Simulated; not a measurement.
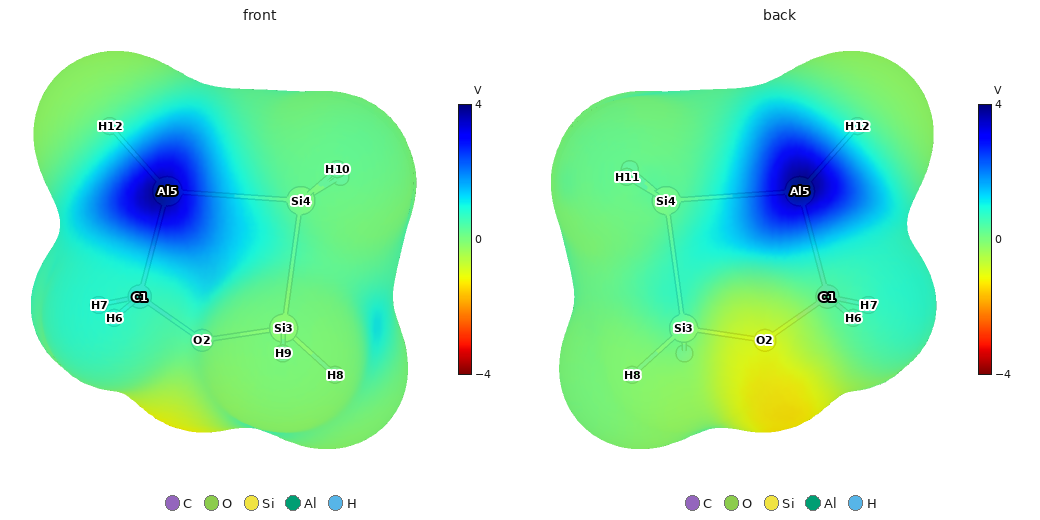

The picture shows: CH7AlOSi2 (SMILES [CH2]1O[SiH2][SiH2][AlH]1). The molecular electrostatic potential painted on the density surface at 0.002 e/bohr³, seen from the front and from behind; the colour scale runs from red (negative) to blue (positive).

Geometry: PBE0-D4/def2-TZVP.

Level of theory: RKS PBE0-D4/def2-TZVPP.

| atom | x (Å) | y (Å) | z (Å) |
| --- | --- | --- | --- |
| C | -0.9414 | 1.2715 | 0.5820 |
| O | -0.7605 | 0.0756 | 1.3485 |
| Si | 0.5489 | -0.9199 | 1.1489 |
| Si | 0.7334 | -1.1529 | -1.1808 |
| Al | -0.4720 | 0.9668 | -1.3321 |
| H | -0.3533 | 2.0910 | 1.0231 |
| H | -1.9886 | 1.5734 | 0.7010 |
| H | 0.2526 | -2.1349 | 1.9474 |
| H | 1.7888 | -0.2769 | 1.6837 |
| H | 2.1283 | -1.1818 | -1.6977 |
| H | -0.0141 | -2.3387 | -1.6856 |
| H | -0.8451 | 1.9715 | -2.5041 |

Q: Describe the electrostatic potential map.

A: The most negative region (about −1.3 V, or −30 kcal/mol for a unit charge) lies over O2, the most positive (about +3.7 V, or +85 kcal/mol for a unit charge) over Al5. O2 is a likely acceptor of a hydrogen bond.

Time and hardware: the PBE0-D4/def2-TZVPP single point behind this (12 atoms in its input) took 7.5 s (wall time) on 4 threads of Intel Xeon Platinum 8175M. Launch command: `dft run in.yaml --threads 4 --pin off --events-out ev --progress --plain --max-ram 10444MiB`. The host was shared with other jobs. The program was a development build.
